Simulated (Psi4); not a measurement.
## Single-point calculation, with input and output: CaBr (part 1 of 2)

System: CaBr, multiplicity 2, SMILES [Ca][Br].
Method: CCSD(T)/cc-pVDZ, UHF (Psi4 1.11).

The geometry was optimised with CAM-B3LYP/def2-TZVP.

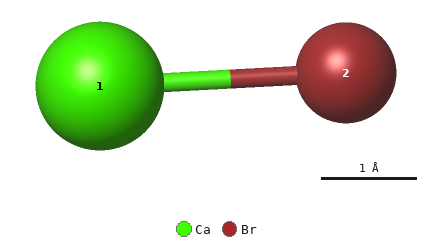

Figure 1. The structure as given in the input (ball-and-stick view, seen at a tilt; atoms are numbered from 1 in the order of the input). Sticks mark near contacts. Bond lengths as drawn: Br–Ca 2.61 Å.

**Input (calc.in)**
```
memory 1600 MB

molecule m {
  0 2
  Ca
  Br 1 2.605688
}

set globals {
  basis cc-pVDZ
  reference uhf
  scf_type pk
  freeze_core true
}

result, w = energy("ccsd(t)", return_wfn=True)
```

Launch command:
```bash
psi4 -n 1 calc.in calc.out
```

**The program's output**
```
Psi4 1.11 release

   => Loading Basis Set <=

    Name: CC-PVDZ
    Role: ORBITAL
    Keyword: BASIS

         ---------------------------------------------------------
                                   SCF
                              UHF Reference
                        1 Threads,   1525 MiB Core
         ---------------------------------------------------------

  ==> Geometry <==

    Molecular point group: c2v
    Full point group: C_inf_v

    Geometry (in Angstrom), charge = 0, multiplicity = 2:

       Center              X                  Y                   Z               Mass
    ------------   -----------------  -----------------  -----------------  -----------------
         CA           0.000000000000     0.000000000000    -1.729769172591    39.962590863000
         BR           0.000000000000     0.000000000000     0.875918827409    78.918337600000

  Running in c2v symmetry.

  Rotational constants: A = ************  B =      0.09359  C =      0.09359 [cm^-1]
  Rotational constants: A = ************  B =   2805.77600  C =   2805.77600 [MHz]
  Nuclear repulsion =  142.159785618615928

  Charge       = 0
  Multiplicity = 2
  Electrons    = 55
  Nalpha       = 28
  Nbeta        = 27

  ==> Algorithm <==

  SCF Algorithm Type is PK.
  DIIS enabled.
  MOM disabled.
  Fractional occupation disabled.
  Guess Type is SAD.
  Energy threshold   = 1.00e-08
  Density threshold  = 1.00e-08
  Integral threshold = 1.00e-12

  ==> Primary Basis <==

  Basis Set: CC-PVDZ
    Blend: CC-PVDZ
    Number of shells: 22
    Number of basis functions: 54
    Number of Cartesian functions: 58
    Spherical Harmonics?: true
    Max angular momentum: 2

  ==> Integral Setup <==

  Using in-core PK algorithm.
   Calculation information:
      Number of atoms:                   2
      Number of AO shells:              22
      Number of primitives:            179
      Number of atomic orbitals:        58
      Number of basis functions:        54

      Integral cutoff                 1.00e-12
      Number of threads:                 1

  Performing in-core PK
  Using 2206710 doubles for integral storage.
  We computed 32131 shell quartets total.
  Whereas there are 32131 unique shell quartets.

  ==> DiskJK: Disk-Based J/K Matrices <==

    J tasked:                  Yes
    K tasked:                  Yes
    wK tasked:                  No
    Memory [MiB]:             1144
    Schwarz Cutoff:          1E-12

  Minimum eigenvalue in the overlap matrix is 2.8960638584E-02.
  Reciprocal condition number of the overlap matrix is 1.0330308127E-02.
    Using symmetric orthogonalization.

  ==> Pre-Iterations <==

  SCF Guess: Superposition of Atomic Densities via on-the-fly atomic UHF (no occupation information).

   -------------------------
    Irrep   Nso     Nmo
   -------------------------
     A1        26      26
     A2         4       4
     B1        12      12
     B2        12      12
   -------------------------
    Total      54      54
   -------------------------

  ==> Iterations <==

                        Total Energy        Delta E     RMS |[F,P]|

   @UHF iter SAD: -3247.06193156689824   -3.24706e+03   0.00000e+00
   @UHF iter   1: -3249.06825575766561   -2.00632e+00   1.83389e-02 ADIIS/DIIS
   @UHF iter   2: -3249.21430642499081   -1.46051e-01   7.21315e-03 ADIIS/DIIS
   @UHF iter   3: -3249.23706609015971   -2.27597e-02   5.26910e-04 ADIIS/DIIS
   @UHF iter   4: -3249.23804709730621   -9.81007e-04   2.35653e-04 ADIIS/DIIS
   @UHF iter   5: -3249.23838185631212   -3.34759e-04   1.28748e-04 ADIIS/DIIS
   @UHF iter   6: -3249.23849790042732   -1.16044e-04   5.94887e-05 DIIS
   @UHF iter   7: -3249.23852747586943   -2.95754e-05   1.87165e-05 DIIS
   @UHF iter   8: -3249.23853022920002   -2.75333e-06   3.76729e-06 DIIS
   @UHF iter   9: -3249.23853027736232   -4.81623e-08   8.99925e-07 DIIS
   @UHF iter  10: -3249.23853028032363   -2.96131e-09   2.11561e-07 DIIS
   @UHF iter  11: -3249.23853028045596   -1.32331e-10   4.99564e-08 DIIS
   @UHF iter  12: -3249.23853028046642   -1.04592e-11   1.07350e-08 DIIS
   @UHF iter  13: -3249.23853028046778   -1.36424e-12   3.19974e-09 DIIS
  Energy and wave function converged.

  ==> Post-Iterations <==

   @Spin Contamination Metric:   4.794115481E-04
   @S^2 Expected:                7.500000000E-01
   @S^2 Observed:                7.504794115E-01
   @S   Expected:                5.000000000E-01
   @S   Observed:                5.000000000E-01

    Orbital Energies [Eh]
    ---------------------

    Alpha Occupied:

       1A1  -490.010831     2A1  -149.371532     3A1   -65.147113
       4A1   -58.503376     1B1   -58.503220     1B2   -58.503220
       5A1   -16.831476     6A1   -13.638634     2B1   -13.638603
       2B2   -13.638603     7A1    -9.793575     8A1    -7.402366
       3B1    -7.400463     3B2    -7.400463     9A1    -3.136943
       4B1    -3.136314     4B2    -3.136314    10A1    -3.135048
       1A2    -3.135048    11A1    -2.262123    12A1    -1.362415
       5B1    -1.360516     5B2    -1.360516    13A1    -0.936836
      14A1    -0.410141     6B2    -0.378555     6B1    -0.378555
      15A1    -0.223092

    Alpha Virtual:

       7B2     0.009098     7B1     0.009098    16A1     0.036675
      17A1     0.084586     2A2     0.084586    18A1     0.105253
       8B2     0.119627     8B1     0.119627    19A1     0.139566
       9B1     0.168007     9B2     0.168007    20A1     0.238750
       3A2     0.248010    21A1     0.248010    10B2     0.253096
      10B1     0.253096    22A1     0.309684    23A1     0.783823
      11B2     0.805857    11B1     0.805857     4A2     0.826589
      24A1     0.826589    25A1     0.872370    12B2     0.885957
      12B1     0.885957    26A1     1.124231

    Beta Occupied:

       1A1  -490.010730     2A1  -149.369948     3A1   -65.147027
       1B1   -58.503215     1B2   -58.503215     4A1   -58.503079
       5A1   -16.828882     2B1   -13.637698     2B2   -13.637698
       6A1   -13.636708     7A1    -9.793334     8A1    -7.401672
       3B1    -7.400459     3B2    -7.400459     9A1    -3.136670
       4B1    -3.136107     4B2    -3.136107     1A2    -3.135047
      10A1    -3.135047    11A1    -2.254648     5B1    -1.357761
       5B2    -1.357761    12A1    -1.355434    13A1    -0.934872
      14A1    -0.404724     6B2    -0.378656     6B1    -0.378656

    Beta Virtual:

      15A1    -0.002628     7B2     0.041643     7B1     0.041643
      16A1     0.063224     2A2     0.100984    17A1     0.100984
       8B2     0.135531     8B1     0.135531    18A1     0.139239
      19A1     0.159023     9B1     0.188444     9B2     0.188444
      20A1     0.247260     3A2     0.252268    21A1     0.252268
      10B2     0.258510    10B1     0.258510    22A1     0.319544
      23A1     0.786728    11B2     0.807649    11B1     0.807649
       4A2     0.826345    24A1     0.826345    25A1     0.873431
      12B2     0.886805    12B1     0.886805    26A1     1.126666

    Final Occupation by Irrep:
             A1    A2    B1    B2
    DOCC [    14,    1,    6,    6 ]
    SOCC [     1,    0,    0,    0 ]
    NA   [    15,    1,    6,    6 ]
    NB   [    14,    1,    6,    6 ]

  @UHF Final Energy: -3249.23853028046778

   => Energetics <=

    Nuclear Repulsion Energy =            142.1597856186159277
    One-Electron Energy =               -4794.7851281271123298
    Two-Electron Energy =                1403.3868122280280204
    Total Energy =                      -3249.2385302804677849

  UHF NO Occupations:
  HONO-2 :    6 B2 1.9999446
  HONO-1 :   14 A1 1.9999087
  HONO-0 :   15 A1 1.0000000
  LUNO+0 :   16 A1 0.0000913
  LUNO+1 :    7 B2 0.0000554
  LUNO+2 :    7 B1 0.0000554
  LUNO+3 :   17 A1 0.0000153

Computation Completed

Properties will be evaluated at   0.000000,   0.000000,   0.000000 [a0]

Properties computed using the SCF density matrix

 Multipole Moments:

 ------------------------------------------------------------------------------------
     Multipole            Electronic (a.u.)      Nuclear  (a.u.)        Total (a.u.)
 ------------------------------------------------------------------------------------

 L = 1.  Multiply by 2.5417464519 to convert [e a0] to [Debye]
 Dipole X            :          0.0000000            0.0000000            0.0000000
 Dipole Y            :          0.0000000            0.0000000            0.0000000
 Dipole Z            :          5.8033077           -7.4421657           -1.6388580
 Magnitude           :                                                    1.6388580

 ------------------------------------------------------------------------------------

	total time  =         15 seconds =       0.25 minutes
 MINTS: Wrapper to libmints.

   Calculation information:
      Number of threads:                 1
      Number of atoms:                   2
      Number of AO shells:              22
      Number of SO shells:              22
      Number of primitives:            179
      Number of atomic orbitals:        58
      Number of basis functions:        54

      Number of irreps:                  4
      Integral cutoff                 1.00e-12
      Number of functions per irrep: [  26    4   12   12 ]

 OEINTS: Overlap, kinetic, potential, dipole, and quadrupole integrals
         stored in file 35.

      Computing two-electron integrals...done
      Computed 249528 non-zero two-electron integrals.
        Stored in file 33.

	Wfn Parameters:
	--------------------
	Wavefunction         = CCSD_T
	Number of irreps     = 4
	Number of MOs        = 54
	Number of active MOs = 36
	AO-Basis             = NONE
	Semicanonical        = false
	Reference            = UHF
	Print Level          = 1

	IRREP	# MOs	# FZDC	# DOCC	# SOCC	# VIRT	# FZVR
	-----	-----	------	------	------	------	------
	 A1	   26	    10	    4	    1	    11	    0
	 A2	   4	    0	    1	    0	    3	    0
	 B1	   12	    4	    2	    0	    6	    0
	 B2	   12	    4	    2	    0	    6	    0
	Transforming integrals...
	IWL integrals will be deleted.
	(OO|OO)...
	Presorting SO-basis two-electron integrals.
	Sorting File: SO Ints (nn|nn) nbuckets = 1
	Constructing frozen core operators
	Starting AA/AB first half-transformation.
	Sorting AA/AB half-transformed integrals.
	Starting BB first half-transformation.
	Sorting BB half-transformed integrals.
	First half integral transformation complete.
	Starting AA second half-transformation.
	Starting AB second half-transformation.
	Starting BB second half-transformation.
	Two-electron integral transformation complete.
	(OO|OV)...
	Starting AA second half-transformation.
	Starting AB second half-transformation.
	Starting BB second half-transformation.
	Two-electron integral transformation complete.
	(OO|VV)...
	Starting AA second half-transformation.
	Starting AB second half-transformation.
	Starting BB second half-transformation.
	Two-electron integral transformation complete.
	(OV|OO)...
	Starting AA/AB first half-transformation.
	Sorting AA/AB half-transformed integrals.
	Starting BB first half-transformation.
	Sorting BB half-transformed integrals.
	First half integral transformation complete.
	Starting AA second half-transformation.
	Starting AB second half-transformation.
	Starting BB second half-transformation.
	Two-electron integral transformation complete.
	(OV|OV)...
	Starting AA second half-transformation.
	Starting AB second half-transformation.
	Starting BB second half-transformation.
	Two-electron integral transformation complete.
	(OV|VV)...
	Starting AA second half-transformation.
	Starting AB second half-transformation.
	Starting BB second half-transformation.
	Two-electron integral transformation complete.
	(VV|OO)...
	Starting AA/AB first half-transformation.
	Sorting AA/AB half-transformed integrals.
	Starting BB first half-transformation.
	Sorting BB half-transformed integrals.
```

Cost: the Psi4 run behind this (2 atoms in its input) took 35 s on one thread of Intel Xeon 6975P-C (Granite Rapids). The host was shared with other jobs, which can slow a run.
